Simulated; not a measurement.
# SnSe: how the settings move a single-point run

Question: which choices in the input matter for SnSe? The cell is built on a prototype (zincblende) and needn't be the phase found in nature.

Computed with an electronic-structure code (reference: DFT, PBE, plane waves, PAW, unless a step's input says otherwise).

5 further runs of the same task are left out: 1 for a known fault of the program, 4 that didn't finish.

**1. The starting structure**

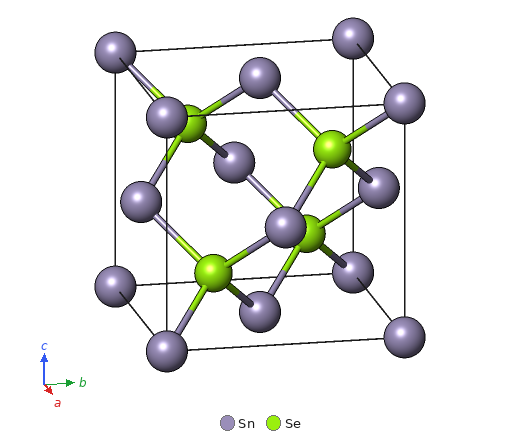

The starting structure, seen slightly off an axis (tin purple, selenium green). Atoms on the faces are drawn again on the opposite ones. The cell drawn here is the conventional one.

Structure file:

```cif
data_structure
_symmetry_space_group_name_H-M 'P 1'
_symmetry_Int_Tables_number 1
_cell_length_a 4.7574
_cell_length_b 4.7574
_cell_length_c 4.7574
_cell_angle_alpha 60.000
_cell_angle_beta 60.000
_cell_angle_gamma 60.000
_cell_volume 76.14
loop_
_atom_site_label
_atom_site_type_symbol
_atom_site_fract_x
_atom_site_fract_y
_atom_site_fract_z
_atom_site_occupancy
Sn1 Sn 0.00000 0.00000 0.00000 1
Se1 Se 0.25000 0.25000 0.25000 1
```

**2. Reference**

input.yaml

```yaml
crystal:
  lattice:
    - [0.0, 3.3639842986, 3.3639842986]
    - [3.3639842986, 0.0, 3.3639842986]
    - [3.3639842986, 3.3639842986, 0.0]
  atoms:
    - { symbol: Sn, position: [0.0, 0.0, 0.0] }
    - { symbol: Se, position: [0.25, 0.25, 0.25] }
kpoints:
  mp_grid: { grid: [4, 4, 4] }
hamiltonian:
  xc: pbe
scf:
  occupations: { method: fermi_dirac, width: 0.02 }
  n_extra_bands: 4
output:
  forces: true
  stress: true
  eigenvalues: true
```

Command:

```
$ dft run input.yaml --threads 4 --pin off --max-ram 3686MiB --backend cpu --events-out ev --progress --plain --runs-dir out
```

The log of the run, cut to the lines that bear on the results:

```text
Warning: RAYON_NUM_THREADS=4 ignored (pool sized by the plan → 4); use --threads N
scf.n_extra_bands = 4 over 15 filled bands (N_el = 30.0): the run solves 19 bands
[...]
Pseudopotentials: kind: paw
Pseudopotential: Sn, paw, valence charge 14, recommended cutoff 420 eV (normal), Sn.paw
Pseudopotential: Se, paw, valence charge 16, recommended cutoff 420 eV (normal), Se.paw
Functional definition: PBE
[...]
Crystal: 2 atoms, lattice volume = 76.136 Å³
Basis set: ecut = 420 eV, 1459 PW (Γ), exchange–correlation on 64×64×64 points (8 copies of the dense FFT grid, shifted against one another)
Bands: 19, of which v1, the nominal top of the filled ones, is band 15 counted from 1 (14 counted from 0)
Symmetry: 24 space group operations
Space group: F-43m (ITA 216), of the structure as read, at distance tolerance 4.2e-5 Å
k-points: 8 of 64 (time reversal used)
[...]
SCF iter   1: F=—  HF=-11493.706938 eV  |F-HF|=—  |Δ(HF+E_count)|=         —  Δρ=1.44e-3  dr2=2.97e-3  ethr=1.77e-3  ⟨swp⟩=6.2  Hψ=778  notcnv=0
[...]
SCF iter   7: F=-11493.706105 eV  HF=-11493.706105 eV  |F-HF|=8.86e-9  |Δ(HF+E_count)|=   2.88e-8  Δρ=2.85e-6  dr2=8.67e-9  ethr=3.33e-10  ⟨swp⟩=5.4  Hψ=575  notcnv=0
[...]
SCF converged after 7 iterations
Free energy (F): -11493.706105 eV
[...]
E sigma→0 (E₀):  -11493.704315 eV
Entropy (-TS):   -0.003579 eV (-1.790 meV/atom)
Fermi energy:    5.508471 eV
[...]
--- Forces (eV/Å), atoms counted from 1 ---
  atom   1  Sn    -0.00000000     0.00000000     0.00000000
  atom   2  Se     0.00000000     0.00000000     0.00000000
[...]
--- Stress (GPa, compression-positive) ---
        0.214788       0.000000      -0.000000
       -0.000000       0.214788       0.000000
       -0.000000       0.000000       0.214788
  P = ⅓ Tr σ = 0.2148 GPa (2.148 kbar)
--- Band table (eV; the first three rows and the last of 8) ---
  k-point 0: bands = ["-42.1630", "-42.1630", "-42.1630", "-42.1617", "-42.1617", "-16.2900", "-16.2900", "-16.2900", "-16.2775", "-16.2775", "-7.8350", "0.1610", "3.1553", "3.1553", "3.1553", "6.9631", "6.9631", "6.9631", "10.2877"]
[...]
```

It took 1.5 s on 4 threads of an x86-64 CPU, shared host; peak memory 0.38 GiB.

**3. Changing settings: ecutwfc 300**

Changes to input.yaml since step 2:

```diff
@@ -19 +19,3 @@
   eigenvalues: true
+basis:
+  ecutwfc: 300
```

Command:

```
$ dft run input.yaml --threads 4 --pin off --max-ram 3686MiB --backend cpu --events-out ev --progress --plain --runs-dir out
```

The log of the run, cut to the lines that bear on the results:

```text
Warning: basis.ecutwfc = 300 eV is below the records' recommended 420 eV, and the density's cutoff is lower with it unless basis.ecutrho_ratio is high enough to keep the records' density cutoff: compare with a run at a higher cutoff
Warning: RAYON_NUM_THREADS=4 ignored (pool sized by the plan → 4); use --threads N
scf.n_extra_bands = 4 over 15 filled bands (N_el = 30.0): the run solves 19 bands
[...]
Pseudopotentials: kind: paw
Pseudopotential: Sn, paw, valence charge 14, recommended cutoff 420 eV (normal), Sn.paw
Pseudopotential: Se, paw, valence charge 16, recommended cutoff 420 eV (normal), Se.paw
Functional definition: PBE
[...]
Crystal: 2 atoms, lattice volume = 76.136 Å³
Basis set: ecut = 300 eV, 893 PW (Γ), exchange–correlation on 54×54×54 points (8 copies of the dense FFT grid, shifted against one another)
Bands: 19, of which v1, the nominal top of the filled ones, is band 15 counted from 1 (14 counted from 0)
Symmetry: 24 space group operations
[...]
k-points: 8 of 64 (time reversal used)
[...]
SCF iter   1: F=—  HF=-11493.646821 eV  |F-HF|=—  |Δ(HF+E_count)|=         —  Δρ=1.46e-3  dr2=3.31e-3  ethr=1.77e-3  ⟨swp⟩=6.5  Hψ=737  notcnv=0
[...]
SCF iter   7: F=-11493.644498 eV  HF=-11493.644498 eV  |F-HF|=2.64e-9  |Δ(HF+E_count)|=   1.17e-7  Δρ=3.11e-6  dr2=1.34e-8  ethr=3.33e-10  ⟨swp⟩=5.6  Hψ=614  notcnv=0
[...]
SCF converged after 7 iterations
Free energy (F): -11493.644498 eV
[...]
E sigma→0 (E₀):  -11493.642709 eV
Entropy (-TS):   -0.003579 eV (-1.790 meV/atom)
Fermi energy:    5.508194 eV
[...]
--- Forces (eV/Å), atoms counted from 1 ---
  atom   1  Sn    -0.00000000     0.00000000     0.00000000
  atom   2  Se     0.00000000    -0.00000000    -0.00000000
[...]
--- Stress (GPa, compression-positive) ---
        0.261185       0.000000      -0.000000
        0.000000       0.261185       0.000000
       -0.000000       0.000000       0.261185
  P = ⅓ Tr σ = 0.2612 GPa (2.612 kbar)
--- Band table (eV; the first three rows and the last of 8) ---
  k-point 0: bands = ["-42.2819", "-42.2819", "-42.2819", "-42.2791", "-42.2791", "-16.3189", "-16.3189", "-16.3189", "-16.3048", "-16.3048", "-7.8368", "0.1577", "3.1556", "3.1556", "3.1556", "6.9657", "6.9657", "6.9657", "10.2863"]
[...]
```

It took 1.4 s on 4 threads of an x86-64 CPU, shared host; peak memory 0.35 GiB.

Changing the cutoff moves the energy by +30.8 meV/atom. The lower cutoff gives the higher energy: the smaller basis describes the state less well. The log warns that the cutoff is under what these potentials recommend, so the shift is basis error.

**4. Variant: pseudopotentials.kind nc**

Changes to input.yaml since step 2:

```diff
@@ -12,2 +12,3 @@
   xc: pbe
+  pseudopotentials: { kind: nc }
 scf:
```

Command:

```
$ dft run input.yaml --threads 4 --pin off --max-ram 3686MiB --backend cpu --events-out ev --progress --plain --runs-dir out
```

The log of the run, cut to the lines that bear on the results:

```text
Warning: RAYON_NUM_THREADS=4 ignored (pool sized by the plan → 4); use --threads N
scf.n_extra_bands = 4 over 15 filled bands (N_el = 30.0): the run solves 19 bands
[...]
Pseudopotentials: kind: nc
Pseudopotential: Sn, nc, valence charge 14, recommended cutoff 979.609905 eV (normal), Sn.nc.paw
Pseudopotential: Se, nc, valence charge 16, recommended cutoff 1170.089609 eV (normal), Se.nc.paw
Functional definition: PBE
[...]
Crystal: 2 atoms, lattice volume = 76.136 Å³
Basis set: ecut = 1170.089609 eV, 6879 PW (Γ), exchange–correlation on 108×108×108 points (8 copies of the dense FFT grid, shifted against one another)
Bands: 19, of which v1, the nominal top of the filled ones, is band 15 counted from 1 (14 counted from 0)
Symmetry: 24 space group operations
Space group: F-43m (ITA 216), of the structure as read, at distance tolerance 4.2e-5 Å
k-points: 8 of 64 (time reversal used)
[...]
SCF iter   7: F=-5507.381310 eV  HF=-5507.381310 eV  |F-HF|=2.14e-9  |Δ(HF+E_count)|=   3.34e-7  Δρ=8.14e-6  dr2=4.28e-8  ethr=3.33e-10  ⟨swp⟩=10.5  Hψ=944  notcnv=0
[...]
SCF converged after 7 iterations
Free energy (F): -5507.381310 eV
[...]
E sigma→0 (E₀):  -5507.379521 eV
Entropy (-TS):   -0.003578 eV (-1.789 meV/atom)
Fermi energy:    5.747666 eV
[...]
--- Forces (eV/Å), atoms counted from 1 ---
  atom   1  Sn    -0.00000000     0.00000000     0.00000000
  atom   2  Se     0.00000000    -0.00000000    -0.00000000
[...]
--- Stress (GPa, compression-positive) ---
        0.210827      -0.000000      -0.000000
        0.000000       0.210827       0.000000
       -0.000000       0.000000       0.210827
  P = ⅓ Tr σ = 0.2108 GPa (2.108 kbar)
--- Band table (eV; the first three rows and the last of 8) ---
  k-point 0: bands = ["-41.9746", "-41.9746", "-41.9746", "-41.9734", "-41.9734", "-16.0540", "-16.0540", "-16.0540", "-16.0422", "-16.0422", "-7.5968", "0.4001", "3.3943", "3.3943", "3.3943", "7.2036", "7.2036", "7.2036", "10.5281"]
[...]
```

Wall time 3.6 s (4 threads of an x86-64 CPU, shared host); peak memory 0.47 GiB.

After a change of potentials the difference of the totals has no physical meaning; pressure, gap, moments and forces, where computed, barely move. The two sets of potentials agree on what can be compared. Cost: 3.6 s against 1.5 s.

**5. A further run, with the input changed**

Changes to input.yaml since step 2:

```diff
@@ -13,3 +13,3 @@
 scf:
-  occupations: { method: fermi_dirac, width: 0.02 }
+  occupations: { method: fixed }
   n_extra_bands: 4
```

Command:

```
$ dft run input.yaml --threads 4 --pin off --max-ram 3686MiB --backend cpu --events-out ev --progress --plain --runs-dir out
```

The log of the run, cut to the lines that bear on the results:

```text
Warning: RAYON_NUM_THREADS=4 ignored (pool sized by the plan → 4); use --threads N
scf.n_extra_bands = 4 over 15 filled bands (N_el = 30.0): the run solves 19 bands
[...]
Pseudopotentials: kind: paw
Pseudopotential: Sn, paw, valence charge 14, recommended cutoff 420 eV (normal), Sn.paw
Pseudopotential: Se, paw, valence charge 16, recommended cutoff 420 eV (normal), Se.paw
Functional definition: PBE
[...]
Crystal: 2 atoms, lattice volume = 76.136 Å³
Basis set: ecut = 420 eV, 1459 PW (Γ), exchange–correlation on 64×64×64 points (8 copies of the dense FFT grid, shifted against one another)
Bands: 19, of which v1, the nominal top of the filled ones, is band 15 counted from 1 (14 counted from 0)
Symmetry: 24 space group operations
Space group: F-43m (ITA 216), of the structure as read, at distance tolerance 4.2e-5 Å
k-points: 8 of 64 (time reversal used)
[...]
SCF iter   1: F=—  HF=-11493.704323 eV  |F-HF|=—  |Δ(HF+E_count)|=         —  Δρ=2.46e-3  dr2=1.12e-2  ethr=1.77e-3  ⟨swp⟩=5.0  Hψ=640  notcnv=0  defer=10
[...]
SCF iter   6: F=-11493.701958 eV  HF=-11493.701958 eV  |F-HF|=9.67e-8  |Δ(HF+E_count)|=   1.48e-6  Δρ=5.67e-6  dr2=2.59e-8  ethr=3.33e-10  ⟨swp⟩=8.0  Hψ=811  notcnv=0
[...]
SCF converged after 6 iterations
Free energy (F): -11493.701958 eV
[...]
E sigma→0 (E₀):  -11493.701958 eV
Fermi energy:    5.538745 eV
[...]
--- Forces (eV/Å), atoms counted from 1 ---
  atom   1  Sn    -0.00000000     0.00000000     0.00000000
  atom   2  Se     0.00000000    -0.00000000     0.00000000
[...]
--- Stress (GPa, compression-positive) ---
        0.659302       0.000000      -0.000000
        0.000000       0.659302       0.000000
       -0.000000       0.000000       0.659302
  P = ⅓ Tr σ = 0.6593 GPa (6.593 kbar)
--- Band table (eV; the first three rows and the last of 8) ---
  k-point 0: bands = ["-42.0676", "-42.0676", "-42.0676", "-42.0663", "-42.0663", "-16.2790", "-16.2790", "-16.2790", "-16.2664", "-16.2664", "-7.7770", "0.1804", "3.2041", "3.2041", "3.2041", "6.9749", "6.9749", "6.9749", "10.3183"]
[...]
```

It took 1.6 s on 4 threads of an x86-64 CPU, shared host; peak memory 0.38 GiB.

**6. A look at that input**

This run ends as converged, with warnings (band overlap at count, metallic iterate). That alone doesn't make the input a sound one.

In the input, scf.occupations.method is fixed; scf.occupations.width is missing. What could go wrong: fixed occupations where they can't hold. The run converged, but that does not make its result sound.

To undo it: set scf.occupations.method to fermi_dirac and scf.occupations.width to 0.02.

Changing the smearing moves the energy by +1.2 meV/atom (σ→0 values), and the pressure goes from 0.2 to 0.7 GPa. Cost: 6 SCF cycles against 7.

**7. Changed: occupations.width 0.2**

Changes to input.yaml since step 2:

```diff
@@ -13,3 +13,3 @@
 scf:
-  occupations: { method: fermi_dirac, width: 0.02 }
+  occupations: { method: fermi_dirac, width: 0.2 }
   n_extra_bands: 4
```

Command:

```
$ dft run input.yaml --threads 4 --pin off --max-ram 3686MiB --backend cpu --events-out ev --progress --plain --runs-dir out
```

The log of the run, cut to the lines that bear on the results:

```text
Warning: RAYON_NUM_THREADS=4 ignored (pool sized by the plan → 4); use --threads N
scf.n_extra_bands = 4 over 15 filled bands (N_el = 30.0): the run solves 19 bands
[...]
Pseudopotentials: kind: paw
Pseudopotential: Sn, paw, valence charge 14, recommended cutoff 420 eV (normal), Sn.paw
Pseudopotential: Se, paw, valence charge 16, recommended cutoff 420 eV (normal), Se.paw
Functional definition: PBE
[...]
Crystal: 2 atoms, lattice volume = 76.136 Å³
Basis set: ecut = 420 eV, 1459 PW (Γ), exchange–correlation on 64×64×64 points (8 copies of the dense FFT grid, shifted against one another)
Bands: 19, of which v1, the nominal top of the filled ones, is band 15 counted from 1 (14 counted from 0)
Symmetry: 24 space group operations
Space group: F-43m (ITA 216), of the structure as read, at distance tolerance 4.2e-5 Å
k-points: 8 of 64 (time reversal used)
[...]
SCF iter   6: F=-11493.747823 eV  HF=-11493.747823 eV  |F-HF|=1.64e-7  |Δ(HF+E_count)|=   5.05e-8  Δρ=9.66e-6  dr2=5.77e-8  ethr=3.33e-10  ⟨swp⟩=5.2  Hψ=789  notcnv=0
[...]
SCF converged after 6 iterations
Free energy (F): -11493.747823 eV
[...]
E sigma→0 (E₀):  -11493.711584 eV
Entropy (-TS):   -0.072478 eV (-36.239 meV/atom)
Fermi energy:    5.580510 eV
[...]
--- Forces (eV/Å), atoms counted from 1 ---
  atom   1  Sn    -0.00000000     0.00000000     0.00000000
  atom   2  Se     0.00000000    -0.00000000    -0.00000000
[...]
--- Stress (GPa, compression-positive) ---
        0.117901      -0.000000      -0.000000
       -0.000000       0.117901       0.000000
       -0.000000       0.000000       0.117901
  P = ⅓ Tr σ = 0.1179 GPa (1.179 kbar)
--- Band table (eV; the first three rows and the last of 8) ---
  k-point 0: bands = ["-42.1947", "-42.1947", "-42.1947", "-42.1934", "-42.1934", "-16.2897", "-16.2897", "-16.2897", "-16.2771", "-16.2771", "-7.8529", "0.1567", "3.1406", "3.1406", "3.1406", "6.9605", "6.9605", "6.9605", "10.2794"]
[...]
```

Wall time 1.4 s (4 threads of an x86-64 CPU, shared host); peak memory 0.37 GiB.

Changing the smearing moves the energy by -3.6 meV/atom (σ→0 values). Cost: 6 SCF cycles against 7.

**8. Changing settings: occupations.method gaussian, occupations.width 0.5**

Changes to input.yaml since step 2:

```diff
@@ -13,3 +13,3 @@
 scf:
-  occupations: { method: fermi_dirac, width: 0.02 }
+  occupations: { method: gaussian, width: 0.5 }
   n_extra_bands: 4
```

Command:

```
$ dft run input.yaml --threads 4 --pin off --max-ram 3686MiB --backend cpu --events-out ev --progress --plain --runs-dir out
```

The log of the run, cut to the lines that bear on the results:

```text
Warning: RAYON_NUM_THREADS=4 ignored (pool sized by the plan → 4); use --threads N
scf.n_extra_bands = 4 over 15 filled bands (N_el = 30.0): the run solves 19 bands
[...]
Pseudopotentials: kind: paw
Pseudopotential: Sn, paw, valence charge 14, recommended cutoff 420 eV (normal), Sn.paw
Pseudopotential: Se, paw, valence charge 16, recommended cutoff 420 eV (normal), Se.paw
Functional definition: PBE
[...]
Crystal: 2 atoms, lattice volume = 76.136 Å³
Basis set: ecut = 420 eV, 1459 PW (Γ), exchange–correlation on 64×64×64 points (8 copies of the dense FFT grid, shifted against one another)
Bands: 19, of which v1, the nominal top of the filled ones, is band 15 counted from 1 (14 counted from 0)
Symmetry: 24 space group operations
Space group: F-43m (ITA 216), of the structure as read, at distance tolerance 4.2e-5 Å
k-points: 8 of 64 (time reversal used)
[...]
SCF iter   6: F=-11493.745345 eV  HF=-11493.745345 eV  |F-HF|=1.61e-7  |Δ(HF+E_count)|=   8.87e-8  Δρ=9.71e-6  dr2=5.71e-8  ethr=3.33e-10  ⟨swp⟩=5.4  Hψ=813  notcnv=0
[...]
SCF converged after 6 iterations
Free energy (F): -11493.745345 eV
[...]
E sigma→0 (E₀):  -11493.714131 eV
Entropy (-TS):   -0.062428 eV (-31.214 meV/atom)
Fermi energy:    5.574118 eV
[...]
--- Forces (eV/Å), atoms counted from 1 ---
  atom   1  Sn    -0.00000000     0.00000000     0.00000000
  atom   2  Se     0.00000000    -0.00000000     0.00000000
[...]
--- Stress (GPa, compression-positive) ---
        0.111944       0.000000      -0.000000
       -0.000000       0.111944       0.000000
       -0.000000       0.000000       0.111944
  P = ⅓ Tr σ = 0.1119 GPa (1.119 kbar)
--- Band table (eV; the first three rows and the last of 8) ---
  k-point 0: bands = ["-42.1937", "-42.1937", "-42.1937", "-42.1924", "-42.1924", "-16.2895", "-16.2895", "-16.2895", "-16.2769", "-16.2769", "-7.8521", "0.1570", "3.1412", "3.1412", "3.1412", "6.9606", "6.9606", "6.9606", "10.2798"]
[...]
```

Wall time 1.4 s (4 threads of an x86-64 CPU, shared host); peak memory 0.37 GiB.

Changing the smearing moves the energy by -4.9 meV/atom (σ→0 values). Cost: 6 SCF cycles against 7.

**9. Changing settings: occupations.method methfessel_paxton, occupations.width 0.001**

Changes to input.yaml since step 2:

```diff
@@ -13,3 +13,3 @@
 scf:
-  occupations: { method: fermi_dirac, width: 0.02 }
+  occupations: { method: methfessel_paxton, width: 0.001 }
   n_extra_bands: 4
```

Command:

```
$ dft run input.yaml --threads 4 --pin off --max-ram 3686MiB --backend cpu --events-out ev --progress --plain --runs-dir out
```

The log of the run, cut to the lines that bear on the results:

```text
Warning: RAYON_NUM_THREADS=4 ignored (pool sized by the plan → 4); use --threads N
scf.n_extra_bands = 4 over 15 filled bands (N_el = 30.0): the run solves 19 bands
[...]
Pseudopotentials: kind: paw
Pseudopotential: Sn, paw, valence charge 14, recommended cutoff 420 eV (normal), Sn.paw
Pseudopotential: Se, paw, valence charge 16, recommended cutoff 420 eV (normal), Se.paw
Functional definition: PBE
[...]
Crystal: 2 atoms, lattice volume = 76.136 Å³
Basis set: ecut = 420 eV, 1459 PW (Γ), exchange–correlation on 64×64×64 points (8 copies of the dense FFT grid, shifted against one another)
Bands: 19, of which v1, the nominal top of the filled ones, is band 15 counted from 1 (14 counted from 0)
Symmetry: 24 space group operations
Space group: F-43m (ITA 216), of the structure as read, at distance tolerance 4.2e-5 Å
k-points: 8 of 64 (time reversal used)
[...]
Free energy (F): -11493.702564 eV
[...]
E sigma→0 (E₀):  -11493.702556 eV
Entropy (-TS):   -0.000035 eV (-0.017 meV/atom)
Fermi energy:    5.497396 eV
Step filling:    the computed levels leave a gap of 0.0001 eV = 0.1 smearing widths at the electron count; against every level under it full and every level over it empty, smearing changes F+E_penalty+E_count by -0.028 meV and its σ→0 estimate by -0.020 meV
[...]
--- Forces (eV/Å), atoms counted from 1 ---
  atom   1  Sn    -0.00000000     0.00000000     0.00000000
  atom   2  Se     0.00000000    -0.00000000    -0.00000000
[...]
--- Stress (GPa, compression-positive) ---
        0.246338      -0.000000      -0.000000
        0.000000       0.246338       0.000000
       -0.000000       0.000000       0.246338
  P = ⅓ Tr σ = 0.2463 GPa (2.463 kbar)
--- Band table (eV; the first three rows and the last of 8) ---
  k-point 0: bands = ["-42.1565", "-42.1565", "-42.1565", "-42.1552", "-42.1552", "-16.2892", "-16.2892", "-16.2892", "-16.2767", "-16.2767", "-7.8310", "0.1624", "3.1587", "3.1587", "3.1587", "6.9639", "6.9639", "6.9639", "10.2898"]
[...]
```

Run time: 2.7 s. Hardware: 4 threads of an x86-64 CPU, shared host; peak memory 0.37 GiB.

Changing the smearing moves the energy by +0.9 meV/atom (σ→0 values). Cost: 22 SCF cycles against 7, 2.7 s against 1.5 s.

**10. All runs together**

| run | ending | energy change | pressure (GPa) | gap (eV) | force (eV/Å) | cycles | time |
| --- | --- | --- | --- | --- | --- | --- | --- |
| reference | converged | 0 | 0.2 | 0.00 | 0.00 | 7 | 1.5 s |
| 1: ecutwfc 300 | converged | +30.8 meV/atom | 0.3 | 0.00 | 0.00 | 7 | 1.4 s |
| 2: pseudopotentials.kind nc | converged | not comparable | 0.2 | 0.00 | 0.00 | 7 | 3.6 s |
| 3: occupations.method fixed, width left out | converged | +1.2 meV/atom (σ→0) | 0.7 | 0.00 | 0.00 | 6 | 1.6 s |
| 4: occupations.width 0.2 | converged | -3.6 meV/atom (σ→0) | 0.1 | 0.01 | 0.00 | 6 | 1.4 s |
| 5: occupations.method gaussian, occupations.width 0.5 | converged | -4.9 meV/atom (σ→0) | 0.1 | 0.01 | 0.00 | 6 | 1.4 s |
| 6: occupations.method methfessel_paxton, occupations.width 0.001 | converged | +0.9 meV/atom (σ→0) | 0.2 | 0.00 | 0.00 | 22 | 2.7 s |

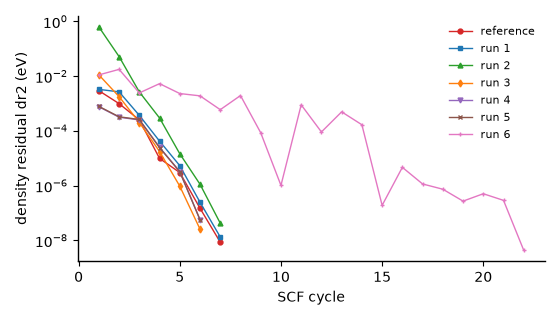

Residual by cycle in the longest SCF loop of each run; runs are numbered as in the table.

What this shows: Run 3 forced a fixed filling on bands that overlap, as the log warns, so it is not on the ground state. Semilocal functionals close small gaps, so the missing gap need not be the real solid's. Run 1 ran under the cutoff that the potentials recommend, as the log warns, so basis error is mixed into its values. Of the variants the dearest is «pseudopotentials.kind nc» (3.6 s), the cheapest «occupations.width 0.2» (1.4 s), on a shared host.
